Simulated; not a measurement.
# Ionisation energy of 1T-CaCl₂ monolayer

1T-CaCl₂ monolayer between vacuum on both sides (PBE-D3(BJ), 12 × 12 k-points in the plane). The curve is the electrostatic potential energy of an electron, averaged over planes parallel to the surface; zero is the valence edge.

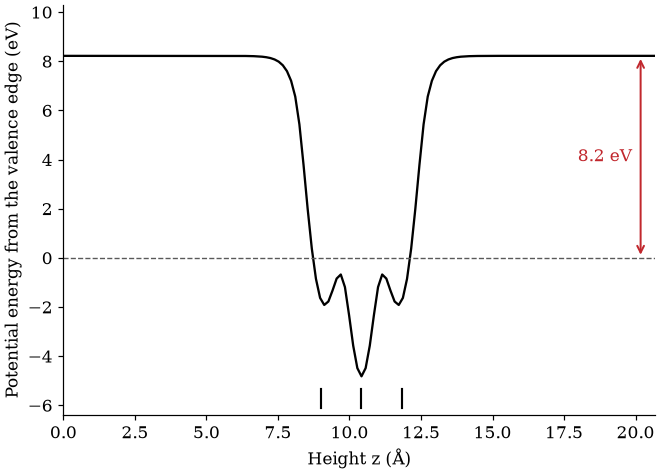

Away from the layers the potential is flat, and its height above the valence edge is the ionisation energy: 8.2 eV on both faces. The ticks at the foot mark the three atomic layers, 2.8 Å from the first to the last. Near the atoms the curve depends on how their cores are smoothed; only its flat parts count here. PBE puts the valence edge too high as a rule, so measured ionisation energies tend to be larger. Whether such a sheet can be made isn't tested here.

Unless a measurement is named, the values are calculated.

Measured cost: 18 s on 2 threads of Arm Neoverse V1, shared host (SCF, bands and DOS, PBE-D3(BJ), CaCl2, 3 atoms, k-mesh 12×12×1, cutoff 420 eV).
